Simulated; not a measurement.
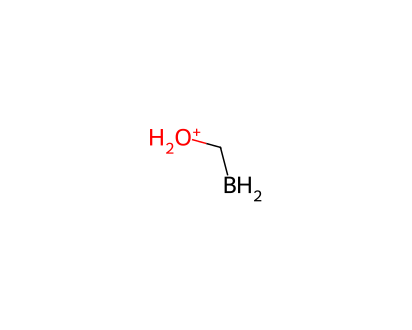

State: charge +1, singlet. The geometry was computed by an optimisation with PBE0-D4/def2-TZVP. No frequency run is at hand to confirm it as a minimum. Level of theory: RKS PBE0-D4/def2-TZVPP.

**What is the HOMO–LUMO gap?**

8.43 eV.

**What is the dispersion correction?**

−6.3 kJ/mol.

**What is the HOMO energy (Kohn–Sham orbital)?**

−15.18 eV.

Timing: the PBE0-D4/def2-TZVPP run behind this (9 atoms in its input) took 2.1 s of wall time on 2 threads of Arm Neoverse V2. The host was shared, and the program was a development build.
